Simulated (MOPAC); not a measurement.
# CH$_{7}$SSbSi (charge +2): property calculation (part 1 of 2)

The run: property calculation of CH$_{7}$SSbSi, charge +2. Method and program: PM6, closed shell, COSMO solvent dichloromethane (MOPAC 23.2.5).

Some settings of this run were made unusual or wrong on purpose. The geometry: force field.

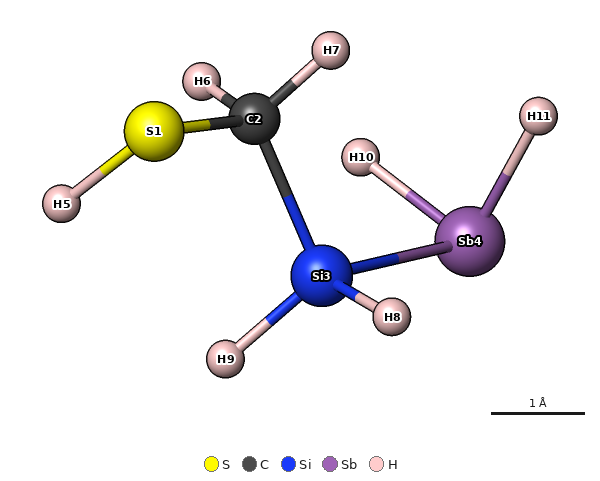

Fig. 1: The structure (ball-and-stick view, seen at a tilt; atoms are numbered from 1 in the order of the input). Sticks mark near contacts. Bond lengths as drawn: C–H 1.11 to 1.13 Å, C–S 1.76 Å, C–Si 1.88 Å, H–S 1.45 Å, H–Sb 1.70 to 1.72 Å, H–Si 1.41 to 1.44 Å and Sb–Si 2.57 Å.

**Input (job.mop)**
```
PL SINGLET CHARGE=2 VECTORS PRTINT EPS=8.93 LOCALIZE ITRY=56 1SCF PM6 THREADS=1 AUX(PRECISION=6)
CH7SSbSi

S -0.512900 1 2.479900 1 0.429100 1
C 0.348900 1 0.972100 1 0.170500 1
Si -0.868500 1 -0.464400 1 0.137600 1
Sb 0.536800 1 -2.587600 1 -0.179000 1
H -1.171900 1 2.449700 1 -0.866800 1
H 0.905700 1 1.030000 1 -0.791000 1
H 1.100400 1 0.840900 1 1.007300 1
H -1.522100 1 -0.505800 1 1.422800 1
H -1.788300 1 -0.282800 1 -0.910700 1
H 1.402300 1 -1.875800 1 -1.455900 1
H 1.634900 1 -2.113300 1 1.056600 1
```

Hardware: 1 thread of Arm Neoverse N1, 98 GiB of memory available, shared host.

Run as:
```bash
mopac job.mop
```

**What the program printed**
```
MOPAC v23.2.5
PM6 CALCULATION RESULTS

 *  PM6        - The PM6 Hamiltonian to be used
 *  SINGLET    - SPIN STATE DEFINED AS A SINGLET
 *
 *
 *
 *                 CHARGE ON SYSTEM = +2
 *
 *
 *
 *  EPS=8.93   - USE COSMO IMPLICIT SOLVATION MODEL
 *  1SCF       - DO 1 SCF AND THEN STOP
 *  THREADS=1  - MULTI-THREADING NOT USED
 *  ITRY=      - DO A MAXIMUM OF    56 ITERATIONS FOR SCF
 *  PRTINT     - INTERATOMIC DISTANCES TO BE PRINTED
 *  AUX        - OUTPUT AUXILIARY INFORMATION
 *  VECTORS    - FINAL EIGENVECTORS TO BE PRINTED
 *  LOCALIZE   - LOCALIZED ORBITALS TO BE PRINTED
 *  PL         - MONITOR CONVERGENCE IN DENSITY MATRIX
PL SINGLET CHARGE=2 VECTORS PRTINT EPS=8.93 LOCALIZE ITRY=56 1SCF PM6 THREADS=1 AUX(PRECISION=6)
 CH7SSbSi

   ATOM   CHEMICAL          X               Y               Z
  NUMBER   SYMBOL      (ANGSTROMS)     (ANGSTROMS)     (ANGSTROMS)

     1       S         -0.51290000  *   2.47990000  *   0.42910000  *
     2       C          0.34890000  *   0.97210000  *   0.17050000  *
     3      Si         -0.86850000  *  -0.46440000  *   0.13760000  *
     4      Sb          0.53680000  *  -2.58760000  *  -0.17900000  *
     5       H         -1.17190000  *   2.44970000  *  -0.86680000  *
     6       H          0.90570000  *   1.03000000  *  -0.79100000  *
     7       H          1.10040000  *   0.84090000  *   1.00730000  *
     8       H         -1.52210000  *  -0.50580000  *   1.42280000  *
     9       H         -1.78830000  *  -0.28280000  *  -0.91070000  *
    10       H          1.40230000  *  -1.87580000  *  -1.45590000  *
    11       H          1.63490000  *  -2.11330000  *   1.05660000  *

          CARTESIAN COORDINATES

    NO.       ATOM           X           Y           Z

     1         S         -0.5129      2.4799      0.4291
     2         C          0.3489      0.9721      0.1705
     3        Si         -0.8685     -0.4644      0.1376
     4        Sb          0.5368     -2.5876     -0.1790
     5         H         -1.1719      2.4497     -0.8668
     6         H          0.9057      1.0300     -0.7910
     7         H          1.1004      0.8409      1.0073
     8         H         -1.5221     -0.5058      1.4228
     9         H         -1.7883     -0.2828     -0.9107
    10         H          1.4023     -1.8758     -1.4559
    11         H          1.6349     -2.1133      1.0566

           Empirical Formula: C H7 S Si Sb  =    11 atoms

      MOLECULAR POINT GROUP   :   C1

 SINGLET STATE CALCULATION

      RHF CALCULATION, NO. OF DOUBLY OCCUPIED LEVELS = 12

            INTERATOMIC DISTANCES

                  S  1       C  2      Si  3      Sb  4       H  5       H  6
 ------------------------------------------------------------------------------
     S    1   0.000000
     C    2   1.755857   0.000000
    Si    3   2.979988   1.883262   0.000000
    Sb    4   5.210682   3.581748   2.565752   0.000000
     H    5   1.454149   2.360535   3.097233   5.363498   0.000000
     H    6   2.367125   1.112592   2.498663   3.687501   2.517482   0.000000
     H    7   2.371365   1.132343   2.517291   3.671453   3.356164   1.818667
     H    8   3.304592   2.693155   1.442444   3.337473   3.754982   3.626817
     H    9   3.324789   2.703958   1.406394   3.354635   2.801505   2.999235
     H   10   5.117943   3.444614   3.112527   1.698889   5.067889   3.021982
     H   11   5.109235   3.458130   3.135354   1.719736   5.691974   3.718292

                  H  7       H  8       H  9       H 10       H 11
 ------------------------------------------------------------------
     H    7   0.000000
     H    8   2.977205   0.000000
     H    9   3.644998   2.359198   0.000000
     H   10   3.679532   4.326191   3.607606   0.000000
     H   11   3.002569   3.561574   4.351930   2.534396   0.000000
 ITERATION   1 PLS= 0.100E+01 0.000E+00 ENERGY     3079.763325 DELTAE 2979.7633250
 ITERATION   2 PLS= 0.124E+01 0.000E+00 ENERGY      729.667894 DELTAE-2350.0954314
 ITERATION   3 PLS= 0.208E+00 0.000E+00 ENERGY      594.058662 DELTAE -135.6092319
 ITERATION   4 PLS= 0.135E+00 0.000E+00 ENERGY      374.037159 DELTAE -220.0215025
 ITERATION   5 PLS= 0.366E-01 0.000E+00 ENERGY      500.384613 DELTAE  126.3474534
 ITERATION   6 PLS= 0.296E-01 0.000E+00 ENERGY      496.254736 DELTAE   -4.1298770
 ITERATION   7 PLS= 0.289E+00 0.000E+00 ENERGY      328.220278 DELTAE -168.0344575
 ITERATION   8 PLS= 0.253E+00 0.000E+00 ENERGY      502.107857 DELTAE  173.8875786
 ITERATION   9 PLS= 0.132E+00 0.000E+00 ENERGY      489.926765 DELTAE  -12.1810922
 ITERATION  10 PLS= 0.656E-01 0.000E+00 ENERGY      465.768273 DELTAE  -24.1584913
 ITERATION  11 PLS= 0.743E-01 0.000E+00 ENERGY      477.676802 DELTAE   11.9085283
 ITERATION  12 PLS= 0.561E-01 0.000E+00 ENERGY      477.496556 DELTAE   -0.1802455
 ITERATION  13 PLS= 0.159E-01 0.000E+00 ENERGY      477.390310 DELTAE   -0.1062460
 ITERATION  14 PLS= 0.224E-01 0.000E+00 ENERGY      477.368873 DELTAE   -0.0214372
 ITERATION  15 PLS= 0.673E-02 0.000E+00 ENERGY      477.339871 DELTAE   -0.0290019
 ITERATION  16 PLS= 0.800E-02 0.000E+00 ENERGY      477.317602 DELTAE   -0.0222694
 ITERATION  17 PLS= 0.485E-02 0.000E+00 ENERGY      477.318891 DELTAE    0.0012897
 ITERATION  18 PLS= 0.521E-02 0.000E+00 ENERGY      477.314680 DELTAE   -0.0042114
 ITERATION  19 PLS= 0.194E-02 0.000E+00 ENERGY      477.312895 DELTAE   -0.0017847
 ITERATION  20 PLS= 0.504E-02 0.000E+00 ENERGY      477.313174 DELTAE    0.0002787
 ITERATION  21 PLS= 0.256E-02 0.000E+00 ENERGY      477.311643 DELTAE   -0.0015308
 ITERATION  22 PLS= 0.201E-02 0.000E+00 ENERGY      477.311122 DELTAE   -0.0005211
 ITERATION  23 PLS= 0.172E-02 0.000E+00 ENERGY      477.311051 DELTAE   -0.0000706
 ITERATION  24 PLS= 0.125E-02 0.000E+00 ENERGY      477.310847 DELTAE   -0.0002047
 ITERATION   1 PLS= 0.469E-03 0.000E+00 ENERGY      311.645194 DELTAE  211.6451943
 ITERATION   2 PLS= 0.304E-01 0.000E+00 ENERGY      310.876040 DELTAE   -0.7691545
 ITERATION   3 PLS= 0.163E-01 0.000E+00 ENERGY      310.680132 DELTAE   -0.1959076
 ITERATION   4 PLS= 0.786E-02 0.000E+00 ENERGY      310.522193 DELTAE   -0.1579390
 ITERATION   5 PLS= 0.151E-02 0.000E+00 ENERGY      310.574370 DELTAE    0.0521773
 ITERATION   6 PLS= 0.106E-02 0.000E+00 ENERGY      310.568276 DELTAE   -0.0060947
 ITERATION   7 PLS= 0.832E-03 0.000E+00 ENERGY      310.542212 DELTAE   -0.0260642
 ITERATION   8 PLS= 0.682E-03 0.000E+00 ENERGY      310.559926 DELTAE    0.0177146
 ITERATION   9 PLS= 0.671E-03 0.000E+00 ENERGY      310.559673 DELTAE   -0.0002536
 ITERATION  10 PLS= 0.673E-03 0.000E+00 ENERGY      310.559425 DELTAE   -0.0002474
 ITERATION  11 PLS= 0.683E-03 0.000E+00 ENERGY      310.559174 DELTAE   -0.0002512
 ITERATION  12 PLS= 0.696E-03 0.000E+00 ENERGY      310.558914 DELTAE   -0.0002604
 ITERATION  13 PLS= 0.712E-03 0.000E+00 ENERGY      310.558641 DELTAE   -0.0002730
 ITERATION  14 PLS= 0.730E-03 0.000E+00 ENERGY      310.558353 DELTAE   -0.0002879
 ITERATION  15 PLS= 0.750E-03 0.000E+00 ENERGY      310.558048 DELTAE   -0.0003047
 ITERATION  16 PLS= 0.771E-03 0.000E+00 ENERGY      310.557725 DELTAE   -0.0003230
 ITERATION  17 PLS= 0.794E-03 0.000E+00 ENERGY      310.557382 DELTAE   -0.0003427
 ITERATION  18 PLS= 0.817E-03 0.000E+00 ENERGY      310.557018 DELTAE   -0.0003639
 ITERATION  19 PLS= 0.842E-03 0.000E+00 ENERGY      310.556632 DELTAE   -0.0003866
 ITERATION  20 PLS= 0.868E-03 0.000E+00 ENERGY      310.556221 DELTAE   -0.0004108
 ITERATION  21 PLS= 0.895E-03 0.000E+00 ENERGY      310.555784 DELTAE   -0.0004367
 ITERATION  22 PLS= 0.923E-03 0.000E+00 ENERGY      310.555320 DELTAE   -0.0004643
 ITERATION  23 PLS= 0.952E-03 0.000E+00 ENERGY      310.554826 DELTAE   -0.0004937
 ITERATION  24 PLS= 0.982E-03 0.000E+00 ENERGY      310.554301 DELTAE   -0.0005251
 ITERATION  25 PLS= 0.101E-02 0.000E+00 ENERGY      310.553743 DELTAE   -0.0005586
 ITERATION  26 PLS= 0.105E-02 0.000E+00 ENERGY      310.553148 DELTAE   -0.0005943
 ITERATION  27 PLS= 0.108E-02 0.000E+00 ENERGY      310.552516 DELTAE   -0.0006324
 ITERATION  28 PLS= 0.112E-02 0.000E+00 ENERGY      310.551843 DELTAE   -0.0006731
 ITERATION  29 PLS= 0.115E-02 0.000E+00 ENERGY      310.551126 DELTAE   -0.0007166
 ITERATION  30 PLS= 0.119E-02 0.000E+00 ENERGY      310.550363 DELTAE   -0.0007630
 ITERATION  31 PLS= 0.123E-02 0.000E+00 ENERGY      310.549551 DELTAE   -0.0008126
 ITERATION  32 PLS= 0.127E-02 0.000E+00 ENERGY      310.548685 DELTAE   -0.0008655
 ITERATION  33 PLS= 0.131E-02 0.000E+00 ENERGY      310.547763 DELTAE   -0.0009221
 ITERATION  34 PLS= 0.135E-02 0.000E+00 ENERGY      310.546780 DELTAE   -0.0009826
 ITERATION  35 PLS= 0.140E-02 0.000E+00 ENERGY      310.545733 DELTAE   -0.0010473
 ITERATION  36 PLS= 0.144E-02 0.000E+00 ENERGY      310.544617 DELTAE   -0.0011164
 ITERATION  37 PLS= 0.149E-02 0.000E+00 ENERGY      310.543426 DELTAE   -0.0011903
 ITERATION  38 PLS= 0.154E-02 0.000E+00 ENERGY      310.542157 DELTAE   -0.0012693
 ITERATION  39 PLS= 0.160E-02 0.000E+00 ENERGY      310.540803 DELTAE   -0.0013538
 ITERATION  40 PLS= 0.165E-02 0.000E+00 ENERGY      310.539359 DELTAE   -0.0014443
 ITERATION  41 PLS= 0.171E-02 0.000E+00 ENERGY      310.537818 DELTAE   -0.0015411
 ITERATION  42 PLS= 0.176E-02 0.000E+00 ENERGY      310.536173 DELTAE   -0.0016446
 ITERATION  43 PLS= 0.182E-02 0.000E+00 ENERGY      310.534418 DELTAE   -0.0017554
 ITERATION  44 PLS= 0.189E-02 0.000E+00 ENERGY      310.532544 DELTAE   -0.0018741
 ITERATION  45 PLS= 0.195E-02 0.000E+00 ENERGY      310.530543 DELTAE   -0.0020010
 ITERATION  46 PLS= 0.202E-02 0.000E+00 ENERGY      310.528406 DELTAE   -0.0021370

 ALL CONVERGERS ARE NOW FORCED ON
 SHIFT=10, PULAY ON, CAMP-KING ON
 AND ITERATION COUNTER RESET

 ITERATION   1 PLS= 0.209E-02 0.000E+00 ENERGY      310.526123 DELTAE  210.5261234
 ITERATION   2 PLS= 0.216E-02 0.000E+00 ENERGY      310.523685 DELTAE   -0.0024383
 ITERATION   3 PLS= 0.216E-02 0.000E+00 ENERGY      310.521080 DELTAE   -0.0026050
 ITERATION   4 PLS= 0.216E-02 0.000E+00 ENERGY      310.518296 DELTAE   -0.0027836
 ITERATION   5 PLS= 0.216E-02 0.000E+00 ENERGY      309.534279 DELTAE   -0.9840174
 ITERATION   6 PLS= 0.216E-02 0.000E+00 ENERGY      309.472100 DELTAE   -0.0621791
 ITERATION   7 PLS= 0.212E-04 0.000E+00 ENERGY      309.445388 DELTAE   -0.0267115
 ITERATION   8 PLS= 0.122E-04 0.000E+00 ENERGY      309.434250 DELTAE   -0.0111385
 ITERATION   9 PLS= 0.247E-05 0.000E+00 ENERGY      309.413579 DELTAE   -0.0206708
 ITERATION  10 PLS= 0.177E-04 0.000E+00 ENERGY      309.376658 DELTAE   -0.0369210
 ITERATION  11 PLS= 0.597E-05 0.000E+00 ENERGY      309.362441 DELTAE   -0.0142175
 ITERATION  12 PLS= 0.312E-05 0.000E+00 ENERGY      309.352471 DELTAE   -0.0099699
 ITERATION  13 PLS= 0.734E-07 0.000E+00 ENERGY      309.352123 DELTAE   -0.0003481

 -------------------------------------------------------------------------------
 PL SINGLET CHARGE=2 VECTORS PRTINT EPS=8.93 LOCALIZE ITRY=56 1SCF PM6 THREADS=1 AUX(PRECISION=6)
 CH7SSbSi

     1SCF WAS SPECIFIED, SO BFGS WAS NOT USED
     SCF FIELD WAS ACHIEVED

                              PM6 CALCULATION

          FINAL HEAT OF FORMATION =        309.35207 KCAL/MOL =    1294.32907 KJ/MOL
          VAN DER WAALS AREA      =        161.70 SQUARE ANGSTROMS

          DIELECTRIC ENERGY       =         -8.37548 EV
          COSMO AREA              =        161.70 SQUARE ANGSTROMS
          COSMO VOLUME            =        164.83 CUBIC ANGSTROMS

          IONIZATION POTENTIAL    =          9.864979 EV
          HOMO LUMO ENERGIES (EV) =         -9.865 -5.542
          NO. OF FILLED LEVELS    =         12
          MOLECULAR WEIGHT        =        200.9618         POINT GROUP:  C1

          MOLECULAR DIMENSIONS (Angstroms)

            Atom       Atom       Distance
            H    11    H     5     5.69197
            H     8    H    10     4.03220
            H     7    H     9     3.44972

          SCF CALCULATIONS        =          2

          WALL-CLOCK TIME         =      0.086 SECONDS
          COMPUTATION TIME        =      0.086 SECONDS

   ATOM   CHEMICAL          X               Y               Z
  NUMBER   SYMBOL      (ANGSTROMS)     (ANGSTROMS)     (ANGSTROMS)

     1       S         -0.51290000  *   2.47990000  *   0.42910000  *
     2       C          0.34890000  *   0.97210000  *   0.17050000  *
     3      Si         -0.86850000  *  -0.46440000  *   0.13760000  *
     4      Sb          0.53680000  *  -2.58760000  *  -0.17900000  *
     5       H         -1.17190000  *   2.44970000  *  -0.86680000  *
     6       H          0.90570000  *   1.03000000  *  -0.79100000  *
     7       H          1.10040000  *   0.84090000  *   1.00730000  *
     8       H         -1.52210000  *  -0.50580000  *   1.42280000  *
     9       H         -1.78830000  *  -0.28280000  *  -0.91070000  *
    10       H          1.40230000  *  -1.87580000  *  -1.45590000  *
    11       H          1.63490000  *  -2.11330000  *   1.05660000  *

                             CARTESIAN COORDINATES

   1    S       -0.512900000     2.479900000     0.429100000
   2    C        0.348900000     0.972100000     0.170500000
   3   Si       -0.868500000    -0.464400000     0.137600000
   4   Sb        0.536800000    -2.587600000    -0.179000000
   5    H       -1.171900000     2.449700000    -0.866800000
   6    H        0.905700000     1.030000000    -0.791000000
   7    H        1.100400000     0.840900000     1.007300000
   8    H       -1.522100000    -0.505800000     1.422800000
   9    H       -1.788300000    -0.282800000    -0.910700000
  10    H        1.402300000    -1.875800000    -1.455900000
  11    H        1.634900000    -2.113300000     1.056600000

            INTERATOMIC DISTANCES

                  S  1       C  2      Si  3      Sb  4       H  5       H  6
 ------------------------------------------------------------------------------
     S    1   0.000000
     C    2   1.755857   0.000000
    Si    3   2.979988   1.883262   0.000000
    Sb    4   5.210682   3.581748   2.565752   0.000000
     H    5   1.454149   2.360535   3.097233   5.363498   0.000000
     H    6   2.367125   1.112592   2.498663   3.687501   2.517482   0.000000
     H    7   2.371365   1.132343   2.517291   3.671453   3.356164   1.818667
     H    8   3.304592   2.693155   1.442444   3.337473   3.754982   3.626817
     H    9   3.324789   2.703958   1.406394   3.354635   2.801505   2.999235
     H   10   5.117943   3.444614   3.112527   1.698889   5.067889   3.021982
     H   11   5.109235   3.458130   3.135354   1.719736   5.691974   3.718292

                  H  7       H  8       H  9       H 10       H 11
 ------------------------------------------------------------------
     H    7   0.000000
     H    8   2.977205   0.000000
     H    9   3.644998   2.359198   0.000000
     H   10   3.679532   4.326191   3.607606   0.000000
     H   11   3.002569   3.561574   4.351930   2.534396   0.000000

           Empirical Formula: C H7 S Si Sb  =    11 atoms

      MOLECULAR POINT GROUP   :   C1

                EIGENVECTORS

   Root No.       4         5         6         7         8         9        10        11

                 4 A       5 A       6 A       7 A       8 A       9 A      10 A      11 A

               -17.718   -17.272   -15.915   -14.539   -14.064   -13.017   -12.565   -11.587
```
